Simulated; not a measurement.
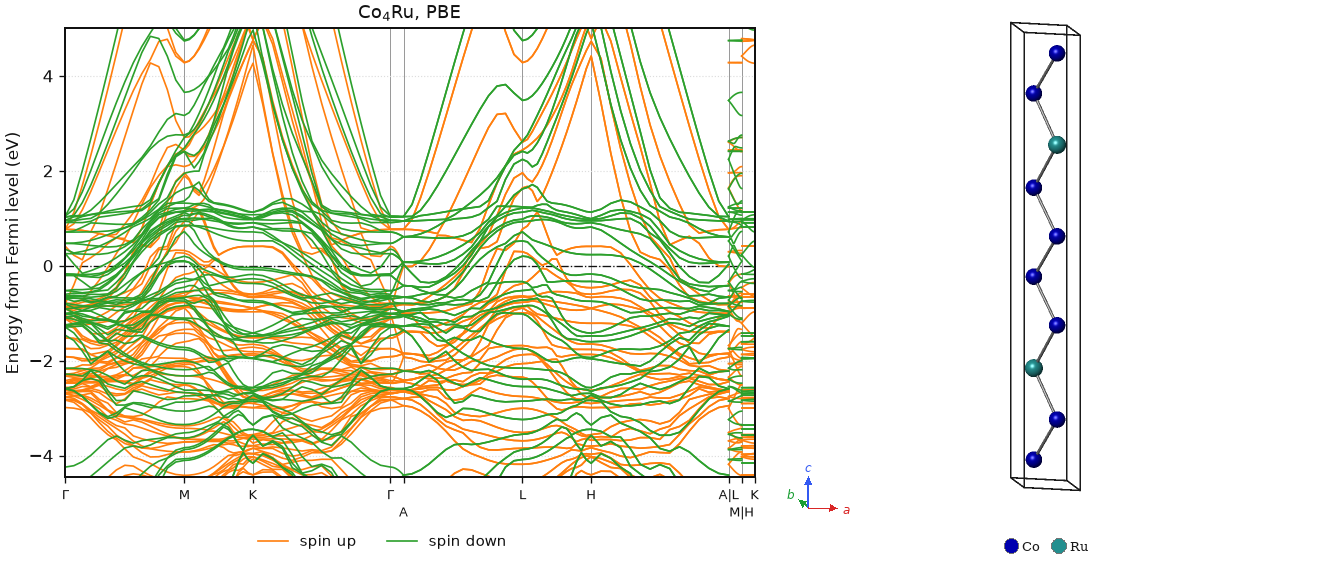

Band structure, beside the structure. Energies are counted from the Fermi level.

Structure: Co₄Ru, space group P6_3/mmc (No. 194), 10 atoms in the cell; a = 2.57 Å, b = 2.57 Å, c = 20.22 Å, α = 90.00°, β = 90.00°, γ = 120.00°.

Method: DFT PBE, scalar-relativistic, plane waves, PAW, spin-polarised, 18×18×2 k mesh, 420 eV cutoff, Gaussian smearing of 0.1 eV.

Q: Is there a gap at the Fermi level?

A: A metal: bands cross the Fermi level along this path.

Q: Which levels at H lie nearest to the Fermi level?

A: At H the nearest levels lie 0.17 eV below and 0.23 eV above the Fermi level.

The structure is an invented one, so it need not be a known or stable phase. A lower state was found for this cell.

Cost: the run behind this (10 atoms in its input, 2 SCF iterations) took 3.4 min of wall time on one thread of Intel Xeon 6975P-C (Granite Rapids), with a peak memory of 1.5 GiB. The host was shared, and the program was a development build.
